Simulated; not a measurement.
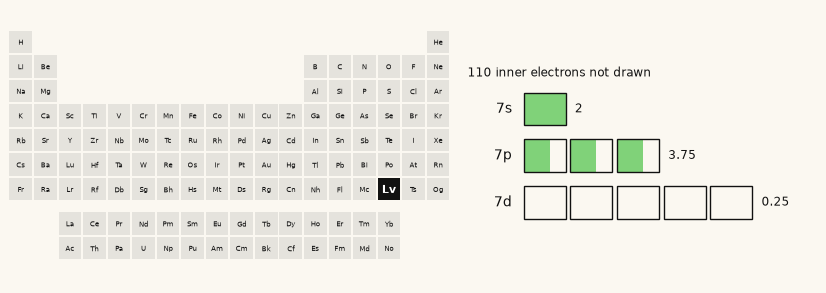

Left, the place of livermorium in the periodic table; right, the outer shells as the input fills them: a box for each of the 2l + 1 orbitals, shaded by the share of the shell that is filled, with the electron count at the right.

Lv: atomic calculation

- system: a free Lv atom in the configuration [Rn] 5f14 6d10 7s2 7p3.75 7d0.25 (open shells shared over both j by 2j + 1).
- method: Dirac Kohn-Sham, LDA (Slater exchange, Perdew-Wang correlation), spin-unpolarised, spherical densities, point nucleus (the in-house radial solver)

## Summary

- outcome: converged
- total energy: −52488.4270 hartree
- kinetic energy: 81493.3207 hartree
- electron–nucleus energy: −151605.4707 hartree
- Hartree energy: 18359.1834 hartree
- exchange–correlation energy: −735.460462 hartree
- radius at density 0.001 e/bohr³: 4.83 bohr
- SCF iterations: 17
- hardware: 1 CPU thread, shared host

## Input
```
Z 116
configuration [Rn] 5f14 6d10 7s2 7p3.75 7d0.25
relativity Dirac
functional lda,pw
spin unpolarised
j_filling average
nucleus point
c 137.035999084
```

Energies in input and log are in hartree, lengths in bohr.

Launched within a batch (the task file carries these settings):
```bash
python <driver script> task.json out
```

## The program's output
```
1s1/2   1   2.0000       -7843.11427950
2s1/2   1   2.0000       -1624.69763966
2p1/2   1   2.0000       -1573.60891022
2p3/2   1   4.0000       -1079.90048776
3s1/2   1   2.0000        -438.75312566
3p1/2   1   2.0000        -416.60866277
3p3/2   1   4.0000        -296.29111398
3d3/2   1   4.0000        -266.58593755
3d5/2   1   6.0000        -247.26397305
4s1/2   1   2.0000        -127.83772781
4p1/2   1   2.0000        -117.46353816
4p3/2   1   4.0000         -82.75134678
4d3/2   1   4.0000         -68.18929150
4d5/2   1   6.0000         -62.88915398
4f5/2   1   6.0000         -43.82010058
4f7/2   1   8.0000         -42.24185947
5s1/2   1   2.0000         -34.68130275
5p1/2   1   2.0000         -30.07360521
5p3/2   1   4.0000         -19.82668062
5d3/2   1   4.0000         -13.59115425
5d5/2   1   6.0000         -12.20035483
5f5/2   1   6.0000          -4.75375803
5f7/2   1   8.0000          -4.44031000
6s1/2   1   2.0000          -7.11013102
6p1/2   1   2.0000          -5.39011899
6p3/2   1   4.0000          -3.04724373
6d3/2   1   4.0000          -1.12420222
6d5/2   1   6.0000          -0.91827816
7s1/2   1   2.0000          -0.84822202
7p1/2   1   1.2500          -0.44406434
7p3/2   1   2.5000          -0.19713152
7d3/2   1   0.1000          -0.01034159
7d5/2   1   0.1500          -0.01008136
Etot -52488.427020013485
Ekin 81493.3207004842
Encl -151605.47066578182
Eh 18359.18340746754
Exc -735.4604621834069
err 8.543727767559203e-09
it 17
```

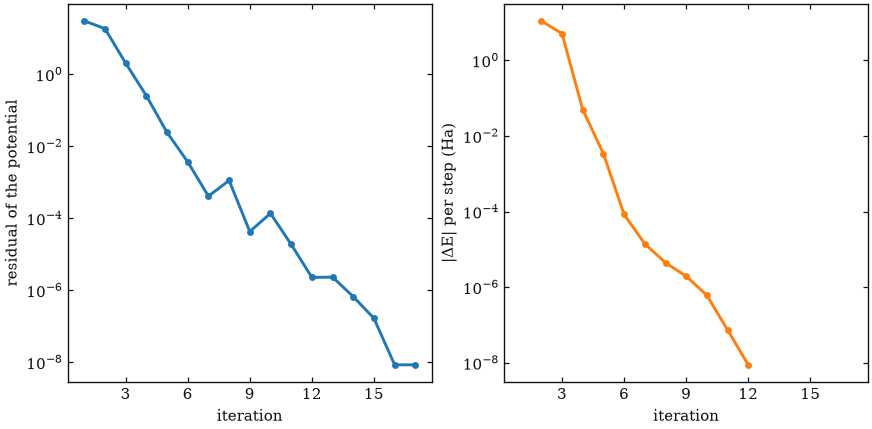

Convergence: residual of the potential and change of the energy from step to step (the smallest changes aren't drawn) against the iteration. The residual falls unevenly and jumps up by a factor of two or more twice on the way down. It goes from 31 to 8.5×10⁻⁹ in 17 steps.

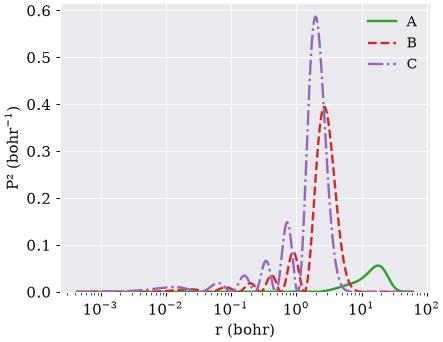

The radial probability densities P² (large components) of 7p1/2, 7p3/2 and 7d5/2. A is 7d5/2; B is 7p3/2; C is 7p1/2. 7p1/2: outer maximum at 1.97 bohr, ⟨r⟩ = 2.32 bohr, 5 nodes, eigenvalue −12.1 eV; 7p3/2: outer maximum at 2.69 bohr, ⟨r⟩ = 3.26 bohr, 5 nodes, eigenvalue −5.36 eV; 7d5/2: outer maximum at 18.0 bohr, ⟨r⟩ = 18.8 bohr, 4 nodes, eigenvalue −0.274 eV.

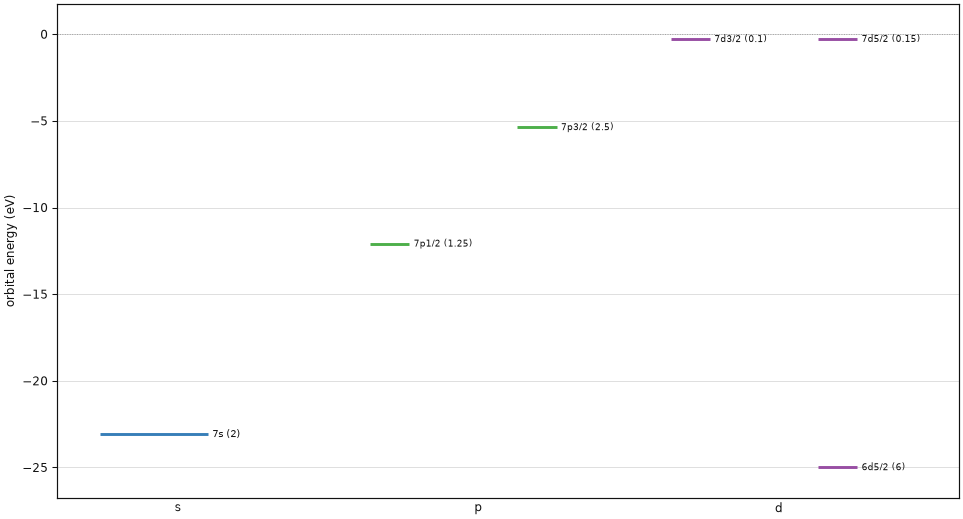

The outer levels are drawn (occupations in brackets, the lower j at the left of each column). The highest occupied level is 7d5/2 at −0.274 eV. From the top down the occupied levels run 7d5/2 (−0.274 eV), 7d3/2 (−0.281 eV), 7p3/2 (−5.36 eV), 7p1/2 (−12.1 eV), 7s (−23.1 eV), 6d5/2 (−25.0 eV). Spin-orbit splittings: 7d 0.00708 eV, 7p 6.72 eV.

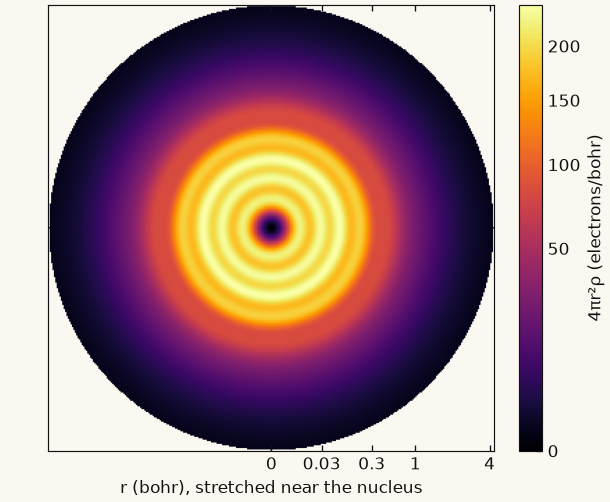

The radial density 4πr²ρ as a disc about the nucleus, with the radius drawn as r to the power 0.3. There are 6 maxima, at r = 0.00481, 0.0287, 0.0844, 0.199, 0.456 and 17.8 bohr, parted by minima at 0.0126, 0.0506, 0.145, 0.389 and 10.0 bohr, inside which lie 2.3, 10.4, 30.3, 63.9 and 115.8 electrons. The outermost maximum is faint. The configuration has 7 principal shells, so not every shell has a maximum of its own.

Timing: the run behind this took 0.4 s on one thread (processor not recorded).
